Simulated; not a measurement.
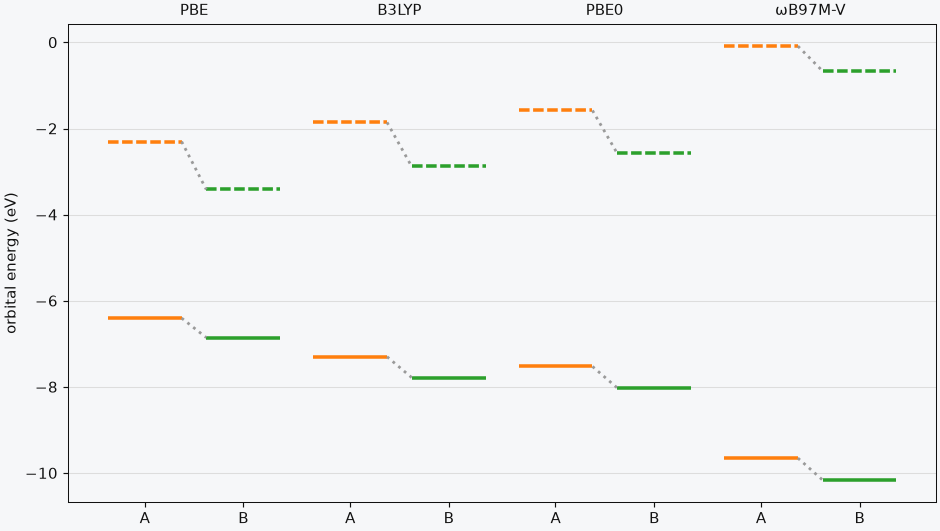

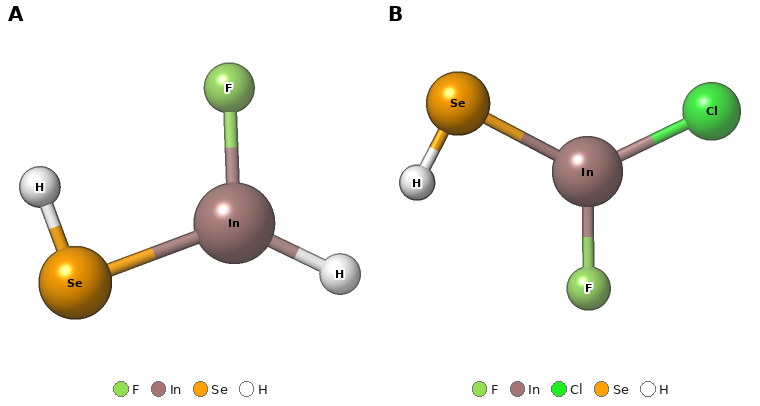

One change: A, InH₂SeF (SMILES [F][InH][SeH]), becomes B, InHSeClF (SMILES [F][In]([Cl])[SeH]). H on In is replaced by Cl. HOMO (solid) and LUMO (dashed) computed in def2-TZVPP at PBE0-D4/def2-TZVP geometries, both minima by their frequencies, gas phase.

What does the change do to HOMO and LUMO?

Answer. PBE: the HOMO falls by 0.45 eV, the LUMO falls by 1.11 eV, and the separation goes from 4.10 to 3.44 eV. B3LYP: the HOMO falls by 0.48 eV, the LUMO falls by 1.03 eV, and the separation goes from 5.44 to 4.90 eV. PBE0: the HOMO falls by 0.50 eV, the LUMO falls by 0.99 eV, and the separation goes from 5.94 to 5.45 eV. ωB97M-V: the HOMO falls by 0.51 eV, the LUMO falls by 0.58 eV, and the separation goes from 9.57 to 9.50 eV.

Do the functionals agree on the effect?

Answer. They agree on the direction for both levels; the HOMO shift lies between −0.51 and −0.45 eV and the LUMO shift between −1.11 and −0.58 eV, while the separations themselves differ by up to 6.1 eV between functionals.

Note: core potentials past krypton; spin-orbit coupling is left out, and with In it can shift these values.
